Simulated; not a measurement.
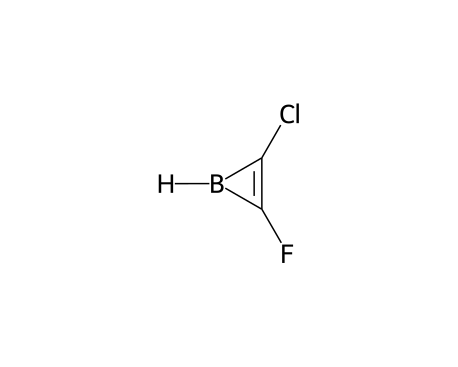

Skeletal drawing of a molecule.

> Write the SMILES.

FC1=C(Cl)B1

> What is the molecular formula?

C2HBClF.

> An optimisation with PBE0-D4/def2-TZVP gave a structure of which point group?

Cs.

More results for the same structure follow; atom numbers are the same in all pictures, views and colours differ. The computed structure is the end point of a PBE0-D4/def2-TZVP optimisation.

**Vibrations**

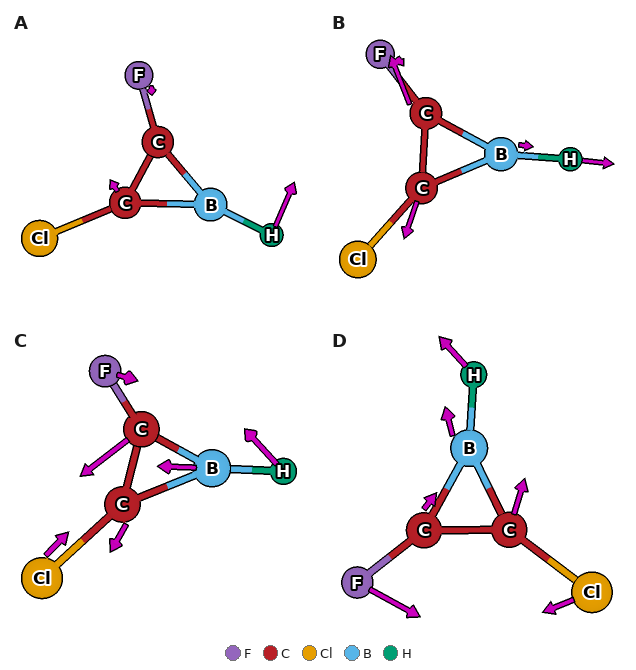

4 normal modes of one molecule or complex, as arrows. Harmonic vibrations computed with RKS PBE0-D4/def2-TZVP at a stationary point of the same level.

> Match the panels to the wavenumbers 194 cm⁻¹, 652 cm⁻¹, 822 cm⁻¹, 1785 cm⁻¹.

A: 822 cm⁻¹
B: 1785 cm⁻¹
C: 652 cm⁻¹
D: 194 cm⁻¹, angle bending

**Electronic properties**

Level of theory: RKS SPW92 (LDA)/def2-TZVPP.

What does the calculation give?

- HOMO energy (Kohn–Sham orbital): −7.32 eV
- LUMO energy (Kohn–Sham orbital): −1.69 eV
- HOMO–LUMO gap: 5.64 eV

**Dipole moment**

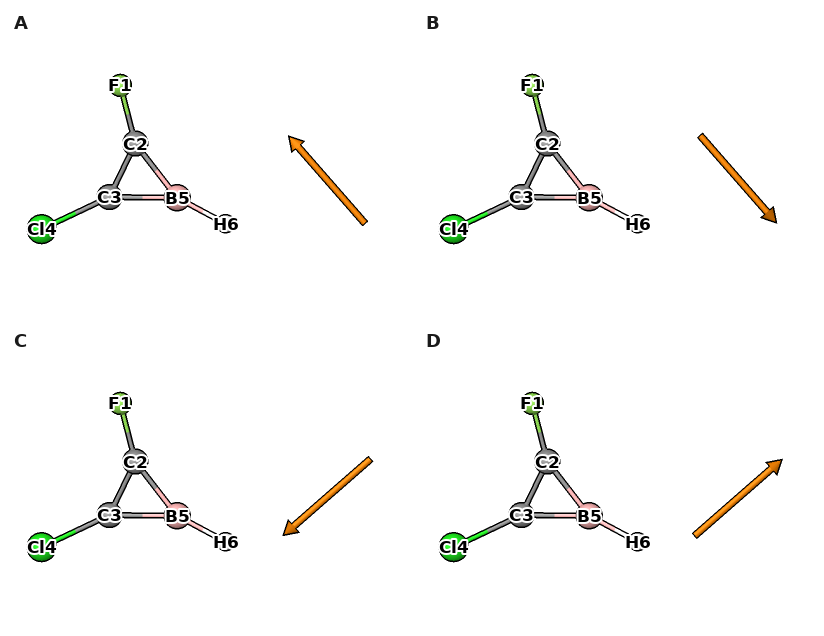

The same molecule four times, each with an arrow. Properties computed with RKS PBE0-D4/def2-TZVP.

> Which arrow points along the dipole moment, from the negative to the positive end?

B. The dipole moment is 0.44 D; it points from the side of F1 to the side of H6 (the outermost atoms at the two ends).

**Thermal motion**

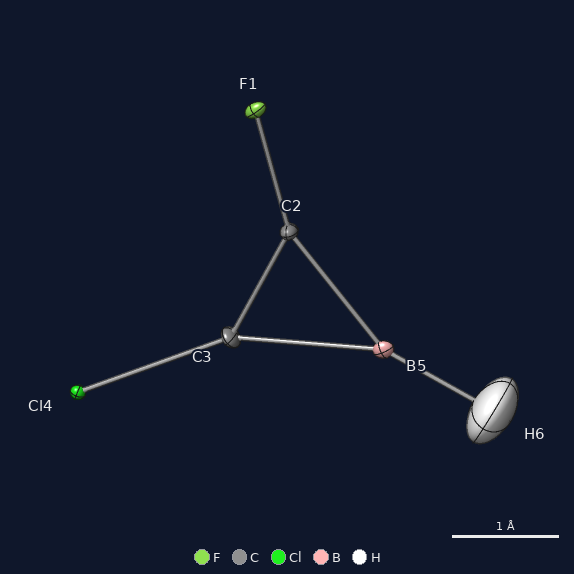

Displacement ellipsoids at the 50 % level, enlarged 1.5 times, from the internal vibrations of the free molecule (harmonic, no overall translation or rotation; no half-axis is drawn under 0.075 Å). Vibrations computed with RKS PBE0-D4/def2-TZVP. Temperature: 100 K.

Give the displacement parameters, one line for each set of equivalent atoms.

```
atom  U_eq (Å²)   rms amplitudes (Å)
  F1     0.0012  0.018, 0.025, 0.051
  C2     0.0016  0.032, 0.037, 0.048
  C3     0.0021  0.031, 0.047, 0.056
 Cl4    0.00044  0.009, 0.017, 0.031
  B5     0.0015  0.031, 0.039, 0.046
  H6     0.0187  0.086, 0.152, 0.160
```

Time and hardware: 3 timed runs behind this (inputs of 6 atoms) took 1.1 to 90 s of wall time each, on 2 threads of Arm Neoverse V1. Among them: PBE0-D4/def2-TZVP relaxation, 24 s; PBE0-D4/def2-TZVP vibrational analysis, 90 s. Launch command: `dft run in.yaml --threads 2 --pin off --events-out ev --progress --plain --max-ram 4352MiB`. Each time covers all that its run computed. The hosts were shared with other jobs. The program was a development build.
